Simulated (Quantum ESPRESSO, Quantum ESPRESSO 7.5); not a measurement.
# NbN(001), 4 layers against a metal electrode: a series in the charge of the slab

What law, if any, do the results for NbN(001), 4 layers against a metal electrode follow against the charge of the slab?

Program: Quantum ESPRESSO 7.5. Level of theory: plane-wave DFT, PBE, GBRV ultrasoft pseudopotentials. Results are calculated unless marked as measured.

**1. The starting structure**

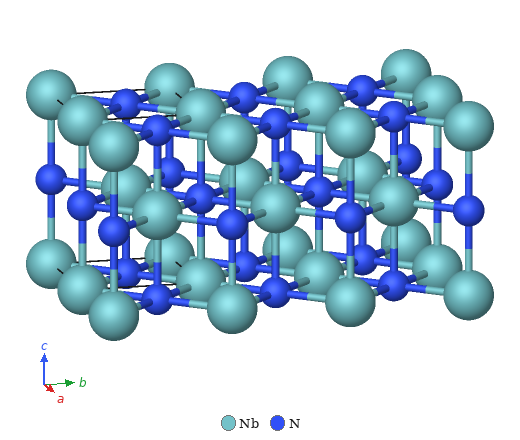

Start, viewed from the side, with the c axis up; niobium teal, nitrogen blue. 2×3×1 cells are drawn. Some periodic images of atoms are drawn too.

Set-up: The slab is relaxed neutral, then held. ESM with bc3: vacuum below and a metal electrode about 6 Å above the top atoms. Cold smearing of 0.02 Ry. Charges are set per cell from the starting area. The slabs take the lattice constants of the bulk relaxed by the same program.

Members 2, 3, 4.5, 6, 7 and 8 took the same steps and show in the table alone.

**2. Variable-cell relaxation of the reference**

The bulk crystal is relaxed in cell and atoms; the members are built on its lattice constants.

Input file ref.vc.in:

```
&control
  prefix = 'ref.vc'
  outdir = './out'
  pseudo_dir = './pseudo'
  nstep = 40
  forc_conv_thr = 0.0003
  calculation = 'vc-relax'
/
&system
  ibrav = 0
  nat = 4
  ntyp = 2
  ecutwfc = 50
  ecutrho = 250
  occupations = 'smearing'
  smearing = 'mv'
  degauss = 0.02
/
&electrons
  conv_thr = 1e-09
  mixing_beta = 0.4
  electron_maxstep = 120
/
&ions
/
&cell
  press_conv_thr = 0.3
/
ATOMIC_SPECIES
  Nb  92.9064  nb_pbe_v1.uspp.F.UPF
  N   14.0070  n_pbe_v1.2.uspp.F.UPF
CELL_PARAMETERS angstrom
  3.12541197284454 0.00000000000000 0.00000000000000
  0.00000000000000 3.12541197284454 0.00000000000000
  0.00000000000000 0.00000000000000 4.42000000000000
ATOMIC_POSITIONS crystal
  Nb  0.000000000000 0.000000000000 0.000000000000
  N   0.500000000000 0.500000000000 0.000000000000
  Nb  0.500000000000 0.500000000000 0.500000000000
  N   0.000000000000 0.000000000000 0.500000000000
K_POINTS automatic
  13 13 9 0 0 0
```

Launch:

```console
> OMP_NUM_THREADS=1 mpirun -n 4 pw.x -nk 4 -in ref.vc.in > ref.vc.out
```

What it wrote:

```text
Program PWSCF v.7.5 starts
[citation notice left out]

     Parallel version (MPI & OpenMP), running on       4 processor cores
     Number of MPI processes:                 4
     Threads/MPI process:                     1

     MPI processes distributed on     1 nodes
[...]
Current dimensions of program PWSCF are:
     Max number of different atomic species (ntypx) = 10
     Max number of k-points (npk) =  40000
     Max angular momentum in pseudopotentials (lmaxx) =  4
     Found identity + ( -0.5000 -0.5000 -0.5000) symmetry
     This is a supercell, fractional translations are disabled
     Message from routine setup:
     using ibrav=0 with symmetry is DISCOURAGED, use correct ibrav instead

     K-points division:     npool     =       4
     Subspace diagonalization in iterative solution of the eigenvalue problem:
     a serial algorithm will be used

     G-vector sticks info
     --------------------
     sticks:   dense  smooth     PW     G-vecs:    dense   smooth      PW
     Sum         681     553    177                19451    13861    2405

     Using Slab Decomposition

     bravais-lattice index     =            0
     lattice parameter (alat)  =       5.9062  a.u.
     unit-cell volume          =     291.3623 (a.u.)^3
     number of atoms/cell      =            4
     number of atomic types    =            2
     number of electrons       =        36.00
     number of Kohn-Sham states=           22
     kinetic-energy cutoff     =      50.0000  Ry
     charge density cutoff     =     250.0000  Ry
     scf convergence threshold =      1.0E-09
     mixing beta               =       0.4000
     number of iterations used =            8  plain     mixing
     energy convergence thresh.=      1.0E-04
     force convergence thresh. =      3.0E-04
     press convergence thresh. =      3.0E-01
     Exchange-correlation= SLA  PW   PBE  PBE
                           (   1   4   3   4   0   0   0)
     nstep                     =           40

     celldm(1)=   5.906173  celldm(2)=   0.000000  celldm(3)=   0.000000
     celldm(4)=   0.000000  celldm(5)=   0.000000  celldm(6)=   0.000000

     crystal axes: (cart. coord. in units of alat)
               a(1) = (   1.000000   0.000000   0.000000 )
               a(2) = (   0.000000   1.000000   0.000000 )
               a(3) = (   0.000000   0.000000   1.414214 )

     reciprocal axes: (cart. coord. in units 2 pi/alat)
               b(1) = (  1.000000  0.000000  0.000000 )
               b(2) = (  0.000000  1.000000  0.000000 )
               b(3) = (  0.000000  0.000000  0.707107 )

     PseudoPot. # 1 for Nb read from file:
     ./pseudo/nb_pbe_v1.uspp.F.UPF
     Pseudo is Ultrasoft + core correction, Zval = 13.0
     Generated by new atomic code, or converted to UPF format
     Using radial grid of  887 points,  6 beta functions with:
                l(1) =   0
                l(2) =   0
                l(3) =   1
                l(4) =   1
                l(5) =   2
                l(6) =   2
     Q(r) pseudized with  6 coefficients,  rinner =    1.000   1.000   1.000
                                                       1.000   1.000

     PseudoPot. # 2 for N  read from file:
     ./pseudo/n_pbe_v1.2.uspp.F.UPF
     Pseudo is Ultrasoft + core correction, Zval =  5.0
     Generated by new atomic code, or converted to UPF format
     Using radial grid of  729 points,  4 beta functions with:
                l(1) =   0
                l(2) =   0
                l(3) =   1
                l(4) =   1
     Q(r) pseudized with  8 coefficients,  rinner =    0.900   0.900   0.900

     atomic species   valence    mass     pseudopotential
     Nb               13.00    92.90640     Nb( 1.00)
     N                 5.00    14.00700     N ( 1.00)

     16 Sym. Ops., with inversion, found

   Cartesian axes

     site n.     atom                  positions (alat units)
         1        Nb     tau(   1) = (   0.0000000   0.0000000   0.0000000  )
         2        N      tau(   2) = (   0.5000000   0.5000000   0.0000000  )
         3        Nb     tau(   3) = (   0.5000000   0.5000000   0.7071068  )
         4        N      tau(   4) = (   0.0000000   0.0000000   0.7071068  )

     number of k points=   140  Marzari-Vanderbilt smearing, width (Ry)=  0.0200

     Number of k-points >= 100: set verbosity='high' to print them.

     Dense  grid:    19451 G-vectors     FFT dimensions: (  30,  30,  45)

     Smooth grid:    13861 G-vectors     FFT dimensions: (  27,  27,  40)

     Estimated max dynamical RAM per process >      53.93 MB

     Estimated total dynamical RAM >     201.47 MB

     Check: negative core charge=   -0.000003

     Initial potential from superposition of free atoms

     starting charge      35.9945, renormalised to      36.0000
     Starting wfcs are   34 randomized atomic wfcs

     total cpu time spent up to now is        1.7 secs

     per-process dynamical memory:    44.1 Mb

     Self-consistent Calculation

     iteration #  1     ecut=    50.00 Ry     beta= 0.40
     Davidson diagonalization with overlap
     ethr =  1.00E-02,  avg # of iterations =  2.0

     total cpu time spent up to now is        2.9 secs

     total energy              =    -275.86748704 Ry
     estimated scf accuracy    <       1.89989861 Ry

     iteration #  2     ecut=    50.00 Ry     beta= 0.40
[...]
total energy              =    -276.39405399 Ry
     estimated scf accuracy    <       0.30129376 Ry

     iteration #  3     ecut=    50.00 Ry     beta= 0.40
[...]
total energy              =    -276.43220292 Ry
     estimated scf accuracy    <       0.01537722 Ry

     iteration #  4     ecut=    50.00 Ry     beta= 0.40
[...]
total energy              =    -276.43423690 Ry
     estimated scf accuracy    <       0.01887519 Ry

     iteration #  5     ecut=    50.00 Ry     beta= 0.40
[...]
total energy              =    -276.43735203 Ry
     estimated scf accuracy    <       0.00015287 Ry

     iteration #  6     ecut=    50.00 Ry     beta= 0.40
[...]
total energy              =    -276.43749664 Ry
     estimated scf accuracy    <       0.00014997 Ry

     iteration #  7     ecut=    50.00 Ry     beta= 0.40
[...]
total energy              =    -276.43748535 Ry
[...]
Total force =     0.000000     Total SCF correction =     0.000000

     Computing stress (Cartesian axis) and pressure

          total   stress  (Ry/bohr**3)                   (kbar)     P=        1.51
   0.00000971   0.00000000   0.00000000            1.43        0.00        0.00
   0.00000000   0.00000971   0.00000000            0.00        1.43        0.00
   0.00000000   0.00000000   0.00001130            0.00        0.00        1.66

     Energy error            =      1.1E-05 Ry
     Gradient error          =      0.0E+00 Ry/Bohr
     Cell gradient error     =      1.7E+00 kbar

     number of scf cycles    =   2
     number of bfgs steps    =   1

     enthalpy           old  =    -276.4374982760 Ry
     enthalpy           new  =    -276.4375094981 Ry

     CASE: enthalpy          _new < enthalpy          _old

     new trust radius        =       0.0009625531 bohr
     new conv_thr            =            1.0E-11 Ry

     new unit-cell volume =    291.15419 a.u.^3 (    43.14460 Ang^3 )
     density =      8.22971 g/cm^3

CELL_PARAMETERS (angstrom)
   3.122909746   0.000000000   0.000000000
   0.000000000   3.122909746   0.000000000
   0.000000000   0.000000000   4.423923165

ATOMIC_POSITIONS (crystal)
Nb               0.0000000000        0.0000000000        0.0000000000
N                0.5000000000        0.5000000000        0.0000000000
Nb               0.5000000000        0.5000000000        0.5000000000
N                0.0000000000        0.0000000000        0.5000000000

[...]
NEW-OLD atomic charge density approx. for the potential
     New effective cutoffs (rho, wfc):  249.90   50.08

     Check: negative core charge=   -0.000003

     total cpu time spent up to now is       32.9 secs

     per-process dynamical memory:    63.7 Mb

     Self-consistent Calculation

     iteration #  1     ecut=    50.00 Ry     beta= 0.40
     Davidson diagonalization with overlap
     ethr =  1.00E-06,  avg # of iterations =  2.0

     Threshold (ethr) on eigenvalues was too large:
     Diagonalizing with lowered threshold

     Davidson diagonalization with overlap
     ethr =  3.96E-10,  avg # of iterations =  4.2

     total cpu time spent up to now is       36.1 secs

     total energy              =    -276.43751015 Ry
     estimated scf accuracy    <       0.00000010 Ry

[...]
iteration #  7     ecut=    50.00 Ry     beta= 0.40
[...]
End of self-consistent calculation

     Number of k-points >= 100: set verbosity='high' to print the bands.

     the Fermi energy is    20.3439 ev

!    total energy              =    -276.43751016 Ry
     estimated scf accuracy    <          9.1E-13 Ry
     smearing contrib. (-TS)   =       0.00014213 Ry
     internal energy E=F+TS    =    -276.43765229 Ry

     The total energy is F=E-TS. E is the sum of the following terms:
     one-electron contribution =     -12.43150879 Ry
     hartree contribution      =      30.79927468 Ry
     xc contribution           =     -47.84644590 Ry
     ewald contribution        =    -246.95897228 Ry

     convergence has been achieved in   7 iterations

     Forces acting on atoms (cartesian axes, Ry/au):

     atom    1 type  1   force =     0.00000000    0.00000000    0.00000000
     atom    2 type  2   force =     0.00000000    0.00000000    0.00000000
     atom    3 type  1   force =     0.00000000    0.00000000    0.00000000
     atom    4 type  2   force =     0.00000000    0.00000000    0.00000000

     Total force =     0.000000     Total SCF correction =     0.000000

     Computing stress (Cartesian axis) and pressure

          total   stress  (Ry/bohr**3)                   (kbar)     P=       -0.37
  -0.00000151   0.00000000   0.00000000           -0.22        0.00        0.00
   0.00000000  -0.00000151   0.00000000            0.00       -0.22        0.00
   0.00000000   0.00000000  -0.00000446            0.00        0.00       -0.66

     Energy error            =      6.6E-07 Ry
     Gradient error          =      0.0E+00 Ry/Bohr
     Cell gradient error     =      6.6E-01 kbar

     number of scf cycles    =   3
     number of bfgs steps    =   2

     enthalpy           old  =    -276.4375094981 Ry
     enthalpy           new  =    -276.4375101566 Ry

     CASE: enthalpy          _new < enthalpy          _old

     new trust radius        =       0.0003161344 bohr
     new conv_thr            =            1.0E-11 Ry

     new unit-cell volume =    291.11986 a.u.^3 (    43.13951 Ang^3 )
     density =      8.23069 g/cm^3

CELL_PARAMETERS (angstrom)
   3.122870280   0.000000000   0.000000000
   0.000000000   3.122870280   0.000000000
   0.000000000   0.000000000   4.423513350

ATOMIC_POSITIONS (crystal)
Nb               0.0000000000        0.0000000000        0.0000000000
N                0.5000000000        0.5000000000        0.0000000000
Nb               0.5000000000        0.5000000000        0.5000000000
N                0.0000000000        0.0000000000        0.5000000000

[...]
NEW-OLD atomic charge density approx. for the potential
     New effective cutoffs (rho, wfc):  249.91   50.08

     Check: negative core charge=   -0.000003

     total cpu time spent up to now is       44.7 secs

     per-process dynamical memory:    63.7 Mb

[...]
!    total energy              =    -276.43751022 Ry
[...]
Total force =     0.000000     Total SCF correction =     0.000000
[...]
Self-consistent Calculation

     iteration #  1     ecut=    50.00 Ry     beta= 0.40
     Davidson diagonalization with overlap
     c_bands:  1 eigenvalues not converged
     c_bands:  1 eigenvalues not converged
     ethr =  1.00E-06,  avg # of iterations = 13.8

     total cpu time spent up to now is       58.5 secs

     total energy              =    -275.87525865 Ry
     estimated scf accuracy    <       1.89559149 Ry

[...]
iteration # 15     ecut=    50.00 Ry     beta= 0.40
[...]
End of self-consistent calculation

     Number of k-points >= 100: set verbosity='high' to print the bands.

     the Fermi energy is    20.3466 ev

!    total energy              =    -276.43750574 Ry
     estimated scf accuracy    <          3.5E-12 Ry
     smearing contrib. (-TS)   =       0.00014231 Ry
     internal energy E=F+TS    =    -276.43764805 Ry

     The total energy is F=E-TS. E is the sum of the following terms:
     one-electron contribution =     -12.41812547 Ry
     hartree contribution      =      30.79609351 Ry
     xc contribution           =     -47.84692079 Ry
     ewald contribution        =    -246.96869530 Ry

     convergence has been achieved in  15 iterations

     Forces acting on atoms (cartesian axes, Ry/au):

     atom    1 type  1   force =     0.00000000    0.00000000    0.00000000
     atom    2 type  2   force =     0.00000000    0.00000000    0.00000000
     atom    3 type  1   force =     0.00000000    0.00000000    0.00000000
     atom    4 type  2   force =     0.00000000    0.00000000    0.00000000

     Total force =     0.000000     Total SCF correction =     0.000000

     Computing stress (Cartesian axis) and pressure

          total   stress  (Ry/bohr**3)                   (kbar)     P=       -0.01
  -0.00000015   0.00000000   0.00000000           -0.02        0.00        0.00
   0.00000000  -0.00000015   0.00000000            0.00       -0.02        0.00
   0.00000000   0.00000000   0.00000013            0.00        0.00        0.02

[...]
=------------------------------------------------------------------------------=
   JOB DONE.
=------------------------------------------------------------------------------=
```

Wall time 80 s (4 MPI ranks of Intel Xeon Platinum 8488C (Sapphire Rapids), shared host); peak memory 0.4 GiB; 5.3 min of CPU time.

Little changed from the start: no atom moved by 0.005 Å and no cell edge by 0.1 %.

 The last row is no step: it is a fresh SCF in the final cell with a new plane-wave basis, +0 meV from the row before.

Numbers from this step:

```
free energy  : -3761.1239 eV
Fermi energy : 20.35 eV
```

(Part 1 of 4 ends here.)

[Logs are printed without paths, hosts, clocks, repeated set-up lines and the standing remarks that a program may print on its own settings, such as how far it seeks lower states.]

[Hosts, paths, dates, database ids (printed as entryN), source tags and the programs' standing remarks are cut or masked in the printed files.]

[Maps of the electrostatic potential energy from the unnamed code leave out the sawtooth potential of an applied field or a dipole correction, so their vacuum need not be flat; planar profiles and work functions include it.]
